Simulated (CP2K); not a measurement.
# C2H2ClSi (SMILES [C]#C[SiH2]Cl): PM6

Aim: the vertical electron affinity of C2H2ClSi at PM6, from 2 runs. 

Program for the calculation: CP2K 2026.2.

3 further runs of the same task are left out: 2 that didn't finish, 1 set aside as unsound or not needed.

### 1 The structure to begin with

The species is C2H2ClSi (6 atoms), meant as a doublet with charge 0. As SMILES, `[C]#C[SiH2]Cl`. The shape is that of a PBE0-D4/def2-TZVP optimisation.

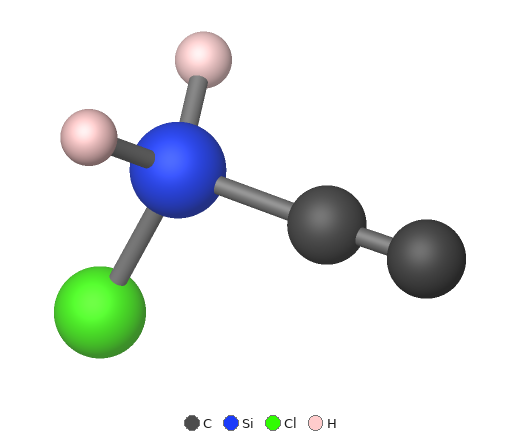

The structure, seen from a chosen angle (carbon dark grey, silicon blue, chlorine green, hydrogen pink).

### 2 Energy and gradient at PM6

Input file molecule.xyz:

```xyz
6

C      0.868400    -2.059200     1.138400
C      0.473000    -1.050800     0.595000
Si    -0.084700     0.485400    -0.206000
Cl    -1.795500     0.115200    -1.263900
H      0.959500     0.950800    -1.141600
H     -0.378700     1.494700     0.831900
```

Input file calc.inp:

```
&GLOBAL
  PROJECT calc
  RUN_TYPE ENERGY_FORCE
  PRINT_LEVEL MEDIUM
&END GLOBAL
&FORCE_EVAL
  METHOD Quickstep
  &DFT
    MULTIPLICITY 2
    UKS T
    # Quickstep
    &QS
      METHOD PM6
      EPS_DEFAULT 1.0E-10
      &SE
        &COULOMB
          CUTOFF [angstrom] 50
          RC_RANGE [angstrom] 0
        &END COULOMB
        &EXCHANGE
          CUTOFF [angstrom] 50
          RC_RANGE [angstrom] 0
        &END EXCHANGE
      &END SE
    &END QS
    # no periodic images
    &POISSON
      PERIODIC NONE
      POISSON_SOLVER ANALYTIC
    &END POISSON
    # SCF settings
    &SCF
      SCF_GUESS ATOMIC
      EPS_SCF 1.0E-07
      MAX_SCF 100
      ADDED_MOS 8
      &DIAGONALIZATION
        ALGORITHM STANDARD
      &END DIAGONALIZATION
      &MIXING
        METHOD DIRECT_P_MIXING
        ALPHA 0.4
      &END MIXING
    &END SCF
    # extra output
    &PRINT
      &MOMENTS
        PERIODIC F
        REFERENCE COM
        MAX_MOMENT 1
      &END MOMENTS
      &MO ON
        ENERGIES T
        OCCUPATION_NUMBERS T
        NDIGITS 6
        &EACH
          QS_SCF 0
        &END EACH
        ADD_LAST NUMERIC
      &END MO
      &HIRSHFELD OFF
      &END HIRSHFELD
    &END PRINT
  &END DFT
  # structure
  &SUBSYS
    &CELL
      ABC 12.8 13.6 12.4
      PERIODIC NONE
    &END CELL
    &TOPOLOGY
      COORD_FILE_NAME molecule.xyz
      COORD_FILE_FORMAT XYZ
      &CENTER_COORDINATES
      &END CENTER_COORDINATES
    &END TOPOLOGY
  &END SUBSYS
  # extra output
  &PRINT
    &FORCES ON
    &END FORCES
  &END PRINT
&END FORCE_EVAL
```

On the command line:

```sh
$ OMP_NUM_THREADS=1 cp2k.psmp calc.inp > calc.out
```

Output:

```text
CP2K| version string:                                       CP2K version 2026.2
[...]
 GLOBAL| Method name                                                        CP2K
[...]
 GLOBAL| Run type                                                   ENERGY_FORCE
[...]
                             - Atoms:                                          6
[...]
                             - Spherical basis functions:                     28
[...]
 Number of electrons:                                                         11
[...]
     1 P_Mix/Diag. 0.40E+00    0.0     0.42112551       -17.9979936736 -1.80E+01
[...]
    30 DIIS/Diag.  0.60E-07    0.0     0.00000007       -21.9168030680 -9.59E-14
  *** SCF run converged in    30 steps ***
  Core-core repulsion energy [eV]:                            859.45464024239448
  Core Hamiltonian energy [eV]:                              -935.74067039120985
  Two-electron integral energy [eV]:                        -1040.20102208407502
  Electronic energy [eV]:                                   -1455.84118143324736
  Total energy [eV]:                                         -596.38654119085288
  Atomic reference energy [eV]:                               599.53177480122861
  Heat of formation [kcal/mol]:                                72.53081586116993
[...]
 SE_DIPOLE| Moment [Debye]         -1.11166511      -0.20476670      -0.69525782
 SE_DIPOLE| Derivative [a.u.]       0.00000000       0.00000000       0.00000000
 ENERGY| Total FORCE_EVAL ( QS ) energy [hartree]            -21.916803067961631
 FORCES| Atomic forces [hartree/bohr]
 FORCES|   Atom     x               y               z               |f|
 FORCES|      1 -9.13967727E-03  2.18679586E-02 -1.21364540E-02   2.66277080E-02
 FORCES|      2  6.08627944E-03 -1.20688455E-02  7.35468690E-03   1.53880229E-02
 FORCES|      3  9.39262231E-03 -6.02020001E-03  8.04675277E-03   1.37555222E-02
 FORCES|      4 -3.46406489E-03 -1.77431041E-04 -2.30146232E-03   4.16268617E-03
 FORCES|      5 -3.50602430E-03 -9.56066195E-04  2.56485798E-03   4.44800690E-03
 FORCES|      6  6.30864709E-04 -2.64541591E-03 -3.52838127E-03   4.45485017E-03
 FORCES| Sum    -2.42861287E-17 -4.71844785E-16 -1.38777878E-16
 FORCES| Total atomic force                                       4.92429302E-16
[...]
```

It took 0.53 s on 1 thread of Arm Neoverse N1, shared host; peak memory 0.14 GiB.

### 3 The singlet anion

molecule.xyz is that of step 2.

Input file run.inp:

```
&FORCE_EVAL
  METHOD QS
  &DFT
    CHARGE -1
    MULTIPLICITY 1
    &QS
      METHOD PM6
      EPS_DEFAULT 1.0E-10
      &SE
        &COULOMB
          CUTOFF [angstrom] 50
          RC_RANGE [angstrom] 0
        &END COULOMB
        &EXCHANGE
          CUTOFF [angstrom] 50
          RC_RANGE [angstrom] 0
        &END EXCHANGE
      &END SE
    &END QS
    &POISSON
      PERIODIC NONE
      POISSON_SOLVER ANALYTIC
    &END POISSON
    &SCF
      SCF_GUESS ATOMIC
      EPS_SCF 1.0E-07
      MAX_SCF 30
      &OT ON
        MINIMIZER DIIS
        PRECONDITIONER FULL_ALL
      &END OT
      &OUTER_SCF
        EPS_SCF 1.0E-07
        MAX_SCF 10
      &END OUTER_SCF
    &END SCF
    &PRINT
      &MOMENTS
        PERIODIC F
        REFERENCE COM
        MAX_MOMENT 1
      &END MOMENTS
      &MO_CUBES
        NLUMO 5
        NHOMO -1
        WRITE_CUBE F
      &END MO_CUBES
      &HIRSHFELD OFF
      &END HIRSHFELD
    &END PRINT
  &END DFT
  &SUBSYS
    &CELL
      ABC [angstrom] 12.8 13.6 12.4
      PERIODIC NONE
    &END CELL
    &TOPOLOGY
      COORD_FILE_NAME molecule.xyz
      COORD_FILE_FORMAT XYZ
      &CENTER_COORDINATES
      &END CENTER_COORDINATES
    &END TOPOLOGY
  &END SUBSYS
  &PRINT
    &FORCES ON
    &END FORCES
  &END PRINT
&END FORCE_EVAL
&GLOBAL
  PROJECT run
  RUN_TYPE ENERGY_FORCE
  PRINT_LEVEL MEDIUM
&END GLOBAL
```

On the command line:

```sh
$ OMP_NUM_THREADS=1 cp2k.psmp run.inp > run.out
```

Output:

```text
CP2K| version string:                                       CP2K version 2026.2
[...]
 GLOBAL| Method name                                                        CP2K
[...]
 GLOBAL| Run type                                                   ENERGY_FORCE
[...]
                             - Atoms:                                          6
[...]
                             - Spherical basis functions:                     28
[...]
 Number of electrons:                                                         22
[...]
     1 OT DIIS     0.15E+00    0.0     0.25283385       -19.2436649018 -1.92E+01
[...]
     9 OT DIIS     0.15E+00    0.0     0.00000005       -22.0173551852 -2.69E-12
  *** SCF run converged in     9 steps ***
  Core-core repulsion energy [eV]:                            859.45464024239448
  Core Hamiltonian energy [eV]:                              -972.71146413574138
  Two-electron integral energy [eV]:                         -971.73175911470889
  Electronic energy [eV]:                                   -1458.57734369309583
  Total energy [eV]:                                         -599.12270345070135
  Atomic reference energy [eV]:                               599.53177480122861
  Heat of formation [kcal/mol]:                                 9.43341019290210
[...]
 SE_DIPOLE| Moment [Debye]          3.46159319      -5.02929428       3.72935490
 SE_DIPOLE| Derivative [a.u.]       0.00000000       0.00000000       0.00000000
 *** WARNING in qs_scf_post_se.F:140 :: Printing of MO cube files not ***
 *** implemented for Semi-Empirical method.                           ***
 ENERGY| Total FORCE_EVAL ( QS ) energy [hartree]            -22.017355185203208
 FORCES| Atomic forces [hartree/bohr]
 FORCES|   Atom     x               y               z               |f|
 FORCES|      1  1.20607317E-02 -3.27637177E-02  1.71604629E-02   3.89024927E-02
 FORCES|      2 -2.68323318E-02  7.86174008E-02 -3.98169829E-02   9.21198234E-02
 FORCES|      3  3.91820051E-02 -5.97823645E-02  4.30513907E-02   8.34420929E-02
 FORCES|      4 -1.70184701E-02  3.10102731E-03 -1.23932906E-02   2.12799987E-02
 FORCES|      5 -5.68582749E-03  6.22692787E-03 -1.06870161E-03   8.49972871E-03
 FORCES|      6 -1.70610731E-03  4.60072627E-03 -6.93287852E-03   8.49366169E-03
 FORCES| Sum    -2.04697370E-16  1.11022302E-16 -2.28983499E-16
 FORCES| Total atomic force                                       3.26589050E-16
[...]
```

It took 0.91 s on 1 thread of Arm Neoverse N1, shared host; peak memory 0.14 GiB.

### 4 Summary of results

At PM6:

```
                                                   quantity          value
                             doublet C2H2ClSi: total energy   -21.91680 Eh
                            doublet C2H2ClSi: dipole moment         1.33 D
       doublet C2H2ClSi: HOMO energy (highest over α and β)      -10.78 eV
        doublet C2H2ClSi: LUMO energy (lowest over α and β)       -1.66 eV
doublet C2H2ClSi: heat of formation at this unrelaxed shape  72.5 kcal/mol
                 doublet C2H2ClSi: largest force on an atom     1.369 eV/Å
                                singlet anion: total energy   -22.01736 Eh
   singlet anion: heat of formation at this unrelaxed shape   9.4 kcal/mol
                    singlet anion: largest force on an atom     4.737 eV/Å
          vertical electron affinity (to the singlet anion)       2.736 eV
```

In words: At fixed nuclei the extra electron is bound by 2.74 eV (63 kcal/mol). The largest force (doublet C2H2ClSi) is 1.37 eV/Å: the shape isn't a stationary point for this species at this level. A minimal valence basis can't be trusted even for the sign of an electron affinity.
